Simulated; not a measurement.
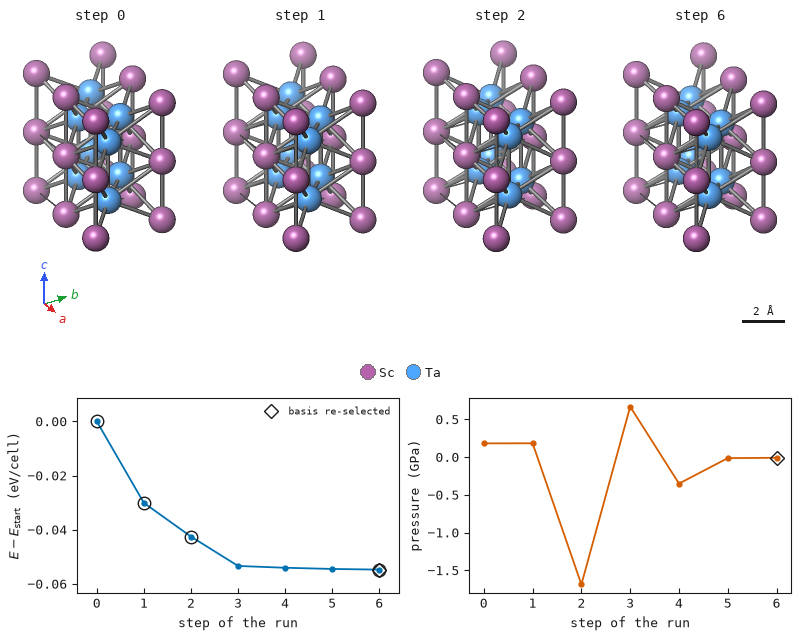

Frames of a relaxation of a crystal of ScTa2 (a generated structure, set up in P-3m1) (coarse preliminary run), marked on the history of the run. A ball-and-stick model of the cell of the calculation, repeated 2 × 1 × 2 with one cell outlined, seen slightly off an axis.

Level of theory: DFT PBE, scalar-relativistic, plane waves, PAW. Settings: plane-wave cutoff 420 eV; k-point mesh 6 × 6 × 6; occupations gaussian; smearing width 0.1 eV; no spin polarisation; cell and atoms relaxed; force threshold 0.04 eV/Å; at most 70 steps.

> What happens along the run?

After 5 accepted moves (6 points after the start) the energy has fallen by 54.7 meV per cell of the calculation. The largest force component goes from 0.18 to 0.0016 eV/Å. The pressure goes from 0.18 to −0.01 GPa. At 1 point the geometry stayed and the basis and grid were re-selected for the new cell (energy shift of 0.2 meV per cell of the calculation at most each time). The largest moves relative to the cell, 0.28 Å, are those of Ta atoms. Sc stays in place. The volume changes by +1.4 %, with a = b 4.799 → 4.853 Å (+1.1 %), c 2.946 → 2.921 Å (−0.8 %). Among the contacts that change: Sc–Ta 3.016 → 3.161 Å, Sc–Ta 3.279 → 3.158 Å, Ta–Ta 2.827 → 2.802 Å, Sc–Sc 2.946 → 2.921 Å. The space group (tolerance 0.01 Å) goes from P-3m1 (No. 164) to P6/mmm (No. 191). Energy changes below include the shifts from bases selected anew. From step 0 to 1: Ta atoms move most (0.09 Å), volume +0.8 %, energy −30.1 meV per cell of the calculation. From step 1 to 2: Ta atoms move most (0.18 Å), volume +2.0 %, energy −12.4 meV per cell of the calculation. From step 2 to 6: volume −1.4 %, energy −12.2 meV per cell of the calculation.

Time and hardware: the PBE cell relaxation behind this (3 atoms in its input) took 10 s (wall time) on one thread of Intel Xeon 6975P-C (Granite Rapids), with a peak memory of 0.44 GiB. Command: `dft run input.yaml --threads 1 --pin off --max-ram 2560MiB --backend cpu --events-out ev --progress --plain --runs-dir out`. The host was shared, and the program was a development build.
